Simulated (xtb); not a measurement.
**C2H6BeO2 (Be(OMe)2) at GFN2-xTB**

Aim: the vertical ionisation energy of C2H6BeO2 (Be(OMe)2) at GFN2-xTB, from 2 runs. 

The calculation is run with xtb 6.7.1.

12 further runs of the same task are left out: 12 set aside as unsound or not needed.

## 1. The molecule

C2H6BeO2 has 11 atoms, charge 0, and is taken as a singlet. SMILES: `C[O][Be][O]C`. The shape comes from GFN2-xTB, which is rough for such elements, and wasn't checked as a minimum.

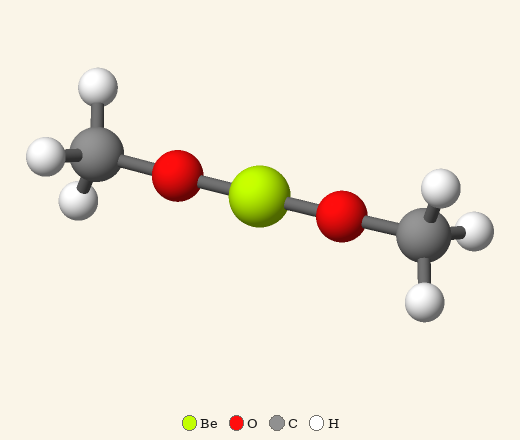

Viewed from a chosen angle; beryllium green, oxygen red, carbon grey, hydrogen white.

## 2. Energy and forces at GFN2-xTB

Input file struc.tmol:

```
$coord
      0.000151178090     -0.034355220946     -0.024868795800  be
      0.098227963958     -1.542602332793      2.107895005714  o
      0.198685804743     -3.012374620743      4.241206827804  c
     -1.348640843362     -4.390759753307      4.243002067622  h
      0.032994618136     -1.835528779372      5.938067504150  h
      1.996268883532     -4.039573050306      4.326622448637  h
     -0.099059443453      1.488745138241     -2.146388726872  o
     -0.198893674617      3.021634278754     -4.234838450764  c
     -1.986820252909      4.067786661347     -4.277640747487  h
     -0.055047722010      1.892031590498     -5.967377156343  h
      1.362133487892      4.384977191365     -4.205698873922  h
$end
```

Launch:

```bash
xtb --json --grad --gfn 2 --parallel 1 -- struc.tmol > struc.out 2> xtb.err
```

The program printed, shortened:

```text
* xtb version 6.7.1
[...]
          :  # basis functions                  26          :
[...]
          :  # electrons                        28          :
[...]
          :  Hamiltonian                  GFN2-xTB          :
[...]
          :  net charge                          0          :
          :  unpaired electrons                  0          :
[...]
   *** convergence criteria satisfied after 17 iterations ***
[...]
         ::                     SUMMARY                     ::
         :::::::::::::::::::::::::::::::::::::::::::::::::::::
         :: total energy             -16.229210905571 Eh    ::
         :: gradient norm              0.000673351737 Eh/a0 ::
         :: HOMO-LUMO gap              8.604171473414 eV    ::
         ::.................................................::
         :: SCC energy               -16.390450432671 Eh    ::
         :: -> isotropic ES           -0.000944565655 Eh    ::
         :: -> anisotropic ES          0.006460130607 Eh    ::
         :: -> anisotropic XC         -0.000406989968 Eh    ::
         :: -> dispersion             -0.003536475578 Eh    ::
         :: repulsion energy           0.161239527099 Eh    ::
         :: add. restraining           0.000000000000 Eh    ::
         :: total charge               0.000000000000 e     ::
         :::::::::::::::::::::::::::::::::::::::::::::::::::::
[...]
        14        2.0000           -0.3938516             -10.7172 (HOMO)
        15                         -0.0776541              -2.1131 (LUMO)
[...]
     #   Z          covCN         q      C6AA      α(0)
     1   4 be       1.477     0.667    16.673    10.270
     2   8 o        1.583    -0.488    22.675     6.426
     3   6 c        3.631     0.069    19.811     6.408
     4   1 h        0.924     0.028     2.608     2.526
     5   1 h        0.924     0.028     2.610     2.527
     6   1 h        0.924     0.028     2.609     2.526
     7   8 o        1.583    -0.488    22.674     6.426
     8   6 c        3.631     0.069    19.811     6.408
     9   1 h        0.924     0.028     2.608     2.526
    10   1 h        0.924     0.028     2.609     2.526
    11   1 h        0.924     0.028     2.610     2.526
[...]
     #   Z sym  total        # sym  WBO       # sym  WBO       # sym  WBO
 ---------------------------------------------------------------------------
     1   4 be   2.219 --     7 o    1.069     2 o    1.069
     2   8 o    2.176 --     1 be   1.069     3 c    1.011
     3   6 c    3.954 --     2 o    1.011     5 h    0.976     6 h    0.976
                             4 h    0.976
     4   1 h    0.999 --     3 c    0.976
     5   1 h    0.999 --     3 c    0.976
     6   1 h    0.999 --     3 c    0.976
     7   8 o    2.176 --     1 be   1.069     8 c    1.011
     8   6 c    3.954 --     7 o    1.011     9 h    0.976    11 h    0.976
                            10 h    0.976
     9   1 h    0.999 --     8 c    0.976
    10   1 h    0.999 --     8 c    0.976
    11   1 h    0.999 --     8 c    0.976
[...]
molecular dipole:
                 x           y           z       tot (Debye)
 q only:        0.000       0.006       0.004
   full:        0.000       0.004       0.003       0.013
molecular quadrupole (traceless):
[...]
          | TOTAL ENERGY              -16.229210905571 Eh   |
          | GRADIENT NORM               0.000673351737 Eh/α |
          | HOMO-LUMO GAP               8.604171473414 eV   |
           -------------------------------------------------
[...]
```

Standard error:

```text
normal termination of xtb
```

Run time: 0.051 s. Hardware: 1 thread of Intel Xeon Platinum 8259CL at 2.50GHz (Skylake/Cascade Lake), shared host.

## 3. The doublet cation

Input file input.xyz:

```xyz
11

Be     0.00008    -0.01818    -0.01316
O      0.05198    -0.81631     1.11545
C      0.10514    -1.59408     2.24435
H     -0.71367    -2.32349     2.24530
H      0.01746    -0.97132     3.14229
H      1.05638    -2.13765     2.28955
O     -0.05242     0.78781    -1.13582
C     -0.10525     1.59898    -2.24098
H     -1.05138     2.15258    -2.26363
H     -0.02913     1.00122    -3.15780
H      0.72081     2.32043    -2.22556
```

Launch:

```bash
xtb input.xyz --gfn 2 --grad --json -c 1 -u 1 | tee run.log
```

The program printed, shortened:

```text
* xtb version 6.7.1
[...]
          :  # basis functions                  26          :
[...]
          :  # electrons                        27          :
[...]
          :  Hamiltonian                  GFN2-xTB          :
[...]
          :  net charge                          1          :
          :  unpaired electrons                  1          :
[...]
   *** convergence criteria satisfied after 19 iterations ***
[...]
         ::                     SUMMARY                     ::
         :::::::::::::::::::::::::::::::::::::::::::::::::::::
         :: total energy             -15.728524921727 Eh    ::
         :: gradient norm              0.038998574238 Eh/a0 ::
         :: HOMO-LUMO gap              8.413575968066 eV    ::
         ::.................................................::
         :: SCC energy               -15.889764448830 Eh    ::
         :: -> isotropic ES            0.048438028482 Eh    ::
         :: -> anisotropic ES         -0.004056950807 Eh    ::
         :: -> anisotropic XC          0.002702202616 Eh    ::
         :: -> dispersion             -0.002811367016 Eh    ::
         :: repulsion energy           0.161239527103 Eh    ::
         :: add. restraining           0.000000000000 Eh    ::
         :: total charge               1.000000000064 e     ::
         :::::::::::::::::::::::::::::::::::::::::::::::::::::
[...]
        14        1.4982           -0.6064880             -16.5034 (HOMO)
        15                         -0.2972948              -8.0898 (LUMO)
[...]
molecular dipole:
                 x           y           z       tot (Debye)
 q only:        0.000       0.004       0.002
   full:        0.001       0.001       0.000       0.002
molecular quadrupole (traceless):
[...]
          | TOTAL ENERGY              -15.728524921727 Eh   |
          | GRADIENT NORM               0.038998574238 Eh/α |
          | HOMO-LUMO GAP               8.413575968066 eV   |
           -------------------------------------------------
[...]
```

Standard error:

```text
normal termination of xtb
```

Run time: 0.046 s. Hardware: 1 thread of Intel Xeon Platinum 8259CL at 2.50GHz (Skylake/Cascade Lake), shared host.

## 4. Summary of results

Level: GFN2-xTB.

| quantity | value |
| --- | --- |
| singlet C2H6BeO2: total energy | -16.22921 Eh |
| singlet C2H6BeO2: dipole moment | 0.01 D |
| singlet C2H6BeO2: HOMO energy | -10.72 eV |
| singlet C2H6BeO2: LUMO energy | -2.11 eV |
| singlet C2H6BeO2: HOMO–LUMO gap | 8.60 eV |
| singlet C2H6BeO2: dispersion energy | -9.29 kJ/mol |
| singlet C2H6BeO2: largest force on an atom | 0.020 eV/Å |
| singlet C2H6BeO2: mean polarisability (D4 model) | 51.1 bohr³ |
| doublet cation: total energy | -15.72852 Eh |
| doublet cation: HOMO energy (partly filled) | -16.50 eV |
| doublet cation: LUMO energy | -8.09 eV |
| doublet cation: dispersion energy | -7.38 kJ/mol |
| doublet cation: largest force on an atom | 1.156 eV/Å |
| doublet cation: mean polarisability (D4 model) | 46.3 bohr³ |
| vertical ionisation energy (to the doublet cation) | 13.624 eV |

What this shows: Removing an electron at fixed nuclei costs 13.62 eV (1315 kJ/mol). No empirical shift is applied, and without it xTB methods put this difference several eV too high. Mulliken charges (singlet C2H6BeO2) run from -0.49 on O2 to +0.67 on Be1.
